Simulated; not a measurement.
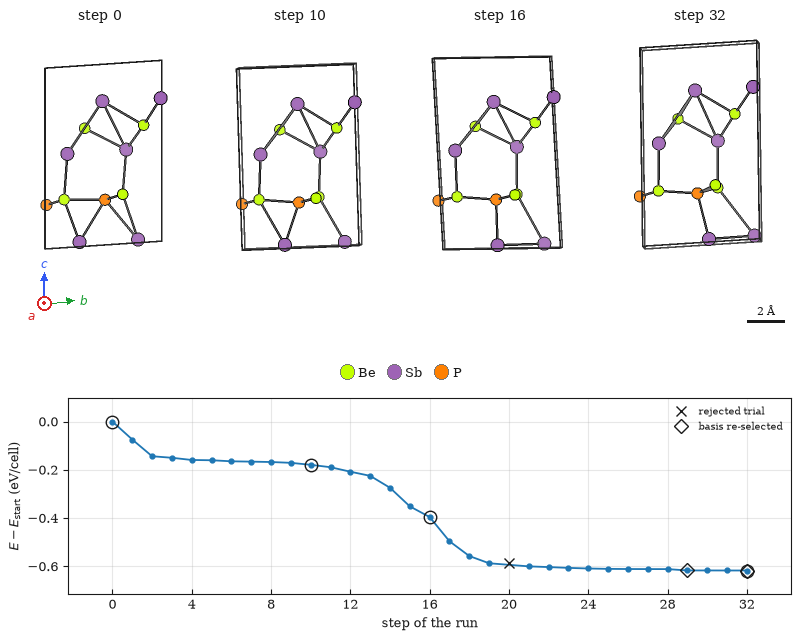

Frames of a relaxation of crystalline Be$_{2}$Sb$_{3}$P (built on the Hg2I3Br-8 type type), marked on the history of the run. The picture is a ball-and-stick view of the cell of the calculation, reduced to other axes, seen along the a axis. Lengths and directions refer to the drawn axes.

Case: shaken.

The calculation used DFT, PBEsol, plane waves, PAW. Settings: plane-wave cutoff 420 eV; k-point mesh 4 × 6 × 2; occupations fermi dirac; smearing width 0.05 eV; no spin polarisation; cell and atoms relaxed; force threshold 0.01 eV/Å; at most 120 steps.

Describe the path.

Answer. Over 29 accepted moves (32 points after the start) the energy falls by 0.617 eV per cell of the calculation. The largest force component goes from 0.47 to 0.0052 eV/Å. Pressure: −0.99 GPa at the start and 0.00 GPa at the end. The line search rejected the trial step at point 20 of the run. At 2 points the geometry stayed and the basis and grid were re-selected for the new cell (energy shift of 5.6 meV per cell of the calculation at most each time). A Sb atom moves most relative to the cell: 1.74 Å along [−1 3 0]. Largest moves by element: Sb 1.74 Å, P 0.62 Å, Be 0.62 Å. The volume changes by +3.9 %, with a 3.830 → 3.654 Å (−4.6 %), b 6.409 → 6.392 Å (−0.3 %), c 9.962 → 10.957 Å (+10.0 %), α 85.8° → 86.9°, β 82.5° → 79.1°, γ 86.7° → 90.3°. Among the contacts that change: P–Sb 2.846 → 4.907 Å, Sb–Sb 3.131 → 4.821 Å, P–Sb 2.908 → 4.233 Å, Sb–Sb 3.032 → 4.247 Å. New bonds form: Sb–Sb (3.88 → 3.03 Å). Bond angles that change, for instance: Be–P–Sb 62.3° → 107.8°, P–Sb–Sb 100.8° → 145.9°, Sb–P–Be 128.3° → 92.5°. The space group stays P1 (No. 1). From step 0 to 10: Sb atoms move most (0.44 Å), volume −0.7 %, energy −0.179 eV per cell of the calculation. From step 10 to 16: a Sb atom moves most (0.65 Å), volume +3.5 %, energy −0.216 eV per cell of the calculation. From step 16 to 32: a Sb atom moves most (0.71 Å), volume +1.1 %, energy −0.222 eV per cell of the calculation.

```
step  E − E(0), meV/atom  largest force component, eV/Å  pressure, GPa  volume, Å³/atom                      note
   0                0.00                         0.4735          -0.99           20.126                          
   1               -6.20                         0.4066           0.40           19.674                          
   2              -11.97                         0.1361          -0.14           19.785                          
   3              -12.50                         0.0748          -0.02           19.781                          
   4              -13.26                         0.0513           0.03           19.779                          
   5              -13.35                         0.0603          -0.06           19.822                          
   6              -13.72                         0.0364           0.06           19.793                          
   7              -13.83                         0.0320           0.08           19.797                          
   8              -13.96                         0.0279          -0.05           19.835                          
   9              -14.24                         0.0783          -0.13           19.874                          
  10              -14.93                         0.1760           0.01           19.990                          
  11              -15.76                         0.1162          -0.08           19.957                          
  12              -17.31                         0.0673          -0.16           20.148                          
  13              -18.74                         0.0934           0.06           20.145                          
  15              -29.27                         0.1670           0.09           20.429                          
  16              -32.96                         0.4520           0.22           20.683                          
  17              -41.32                         0.2026           0.22           20.749                          
  18              -46.43                         0.2027           0.03           20.857                          
  19              -48.93                         0.1790           0.28           20.876                          
  20              -48.67                         0.1319          -0.47           21.092                  rejected
  22              -50.24                         0.0703           0.02           20.901                          
  23              -50.52                         0.0448          -0.03           20.913                          
  24              -50.73                         0.0239           0.01           20.908                          
  25              -50.86                         0.0297          -0.01           20.902                          
  26              -50.91                         0.0248           0.02           20.887                          
  27              -50.93                         0.0157           0.02           20.886                          
  29              -51.41                         0.0095           0.04           20.891  same geometry, new basis
  30              -51.40                         0.0151          -0.04           20.926                          
  31              -51.42                         0.0052           0.00           20.913                          
  32              -51.42                         0.0052           0.00           20.913  same geometry, new basis
```

Timing: the PBEsol relaxation behind this (12 atoms in its input) took 2 min of wall time on one NVIDIA H100 GPU, with 2 threads of AMD EPYC 7R13 (Zen 3). The host was shared with other jobs. The program was a development build.
